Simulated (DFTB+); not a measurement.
## Si2H6O: geometry relaxation (part 4 of 4)

Si2H6O; GFN1-xTB, R-SCC, dispersion built in (DFTB+ 25.1). The geometry comes from this level: GFN2-xTB.

Geometry of the input (Å):
```
Si -0.7574  1.0749  -0.9278
O  0.1378  0.0270  -0.0817
Si 0.7680  -1.0734  0.9220
H  -1.7988  0.3070  -1.6084
H  0.1674  1.7072  -1.8637
H  -1.3266  2.0317  0.0197
H  2.1878  -1.1341  0.5838
H  0.0804  -2.3384  0.6694
H  0.5412  -0.6018  2.2868
```

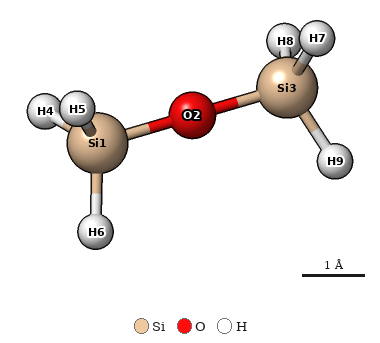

Figure 1. The geometry at step 28 of the log (ball-and-stick view, seen at a tilt; atoms are numbered from 1 in the order of the input).

**Trajectory as extended XYZ, continued**
```
9
Properties=species:S:1:pos:R:3 step=26 energy=-321.74652
Si   -0.7851    1.1058   -0.9528
O     0.0035    0.0007   -0.0018
Si    0.7866   -1.1058    0.9522
H    -1.8173    0.3990   -1.6811
H     0.1937    1.6833   -1.8499
H    -1.3557    2.1073   -0.0773
H     2.1800   -1.1100    0.5580
H     0.1681   -2.3946    0.7244
H     0.6276   -0.6864    2.3284
9
Properties=species:S:1:pos:R:3 step=27 energy=-321.74654
Si   -0.7852    1.1057   -0.9527
O     0.0029    0.0004   -0.0015
Si    0.7863   -1.1059    0.9524
H    -1.8170    0.3987   -1.6813
H     0.1937    1.6834   -1.8500
H    -1.3554    2.1076   -0.0772
H     2.1798   -1.1101    0.5581
H     0.1684   -2.3946    0.7239
H     0.6280   -0.6861    2.3283
9
Properties=species:S:1:pos:R:3 step=28 energy=-321.74656
Si   -0.7853    1.1056   -0.9525
O     0.0020    0.0001   -0.0010
Si    0.7860   -1.1059    0.9525
H    -1.8167    0.3981   -1.6818
H     0.1935    1.6835   -1.8501
H    -1.3549    2.1080   -0.0768
H     2.1795   -1.1103    0.5583
H     0.1688   -2.3946    0.7231
H     0.6284   -0.6855    2.3283
9
Properties=species:S:1:pos:R:3 step=30 energy=-321.74657
Si   -0.7853    1.1056   -0.9525
O     0.0012   -0.0001   -0.0007
Si    0.7860   -1.1058    0.9524
H    -1.8163    0.3977   -1.6821
H     0.1933    1.6833   -1.8498
H    -1.3544    2.1083   -0.0766
H     2.1790   -1.1103    0.5584
H     0.1690   -2.3949    0.7224
H     0.6288   -0.6848    2.3285
```

**Results in brief**

| quantity | value |
| --- | --- |
| outcome | converged |
| Mermin free energy | −11.823968 hartree |
| basis functions | 34 |
| largest force | 0.005 eV/Å |
| HOMO | −12.31 eV |
| LUMO | −5.32 eV |
| dipole moment | 0.00 D |
| hardware | 1 thread of AMD EPYC (Zen 5), 32 GiB of memory available, shared host |
| wall time | 0.54 s |
| peak memory | 0.072 GiB |

Settings noted for this run: gtol.
